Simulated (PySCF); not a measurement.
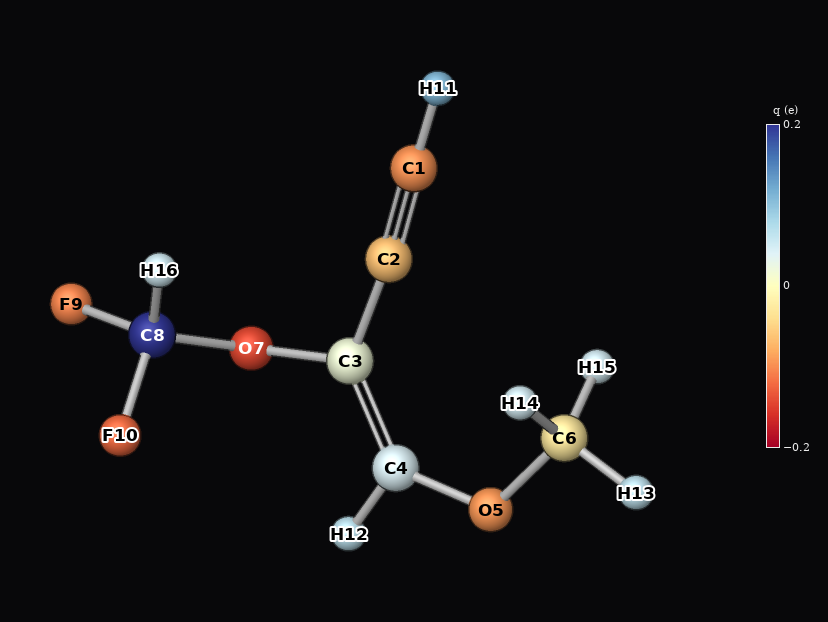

Atoms are coloured by their Hirshfeld charges. Computed geometry: PBE0-D3(BJ)/def2-SVP optimisation. No frequency run is at hand to confirm it as a minimum. Properties computed with PBE0/pcSseg-1 in chloroform (IEF-PCM) (PySCF 2.14.0).

List the Hirshfeld charges.

| atom | value (e) |
| --- | --- |
| C1 | −0.10 |
| C2 | −0.06 |
| C3 | 0.02 |
| C4 | 0.04 |
| O5 | −0.09 |
| C6 | −0.03 |
| O7 | −0.14 |
| C8 | 0.20 |
| F9 | −0.10 |
| F10 | −0.12 |
| H11 | 0.11 |
| H12 | 0.07 |
| H13 | 0.06 |
| H14 | 0.05 |
| H15 | 0.05 |
| H16 | 0.05 |

The PBE0/pcSseg-1 NMR shielding run behind this (16 atoms in its input) needed 56 s on one thread (processor not recorded).
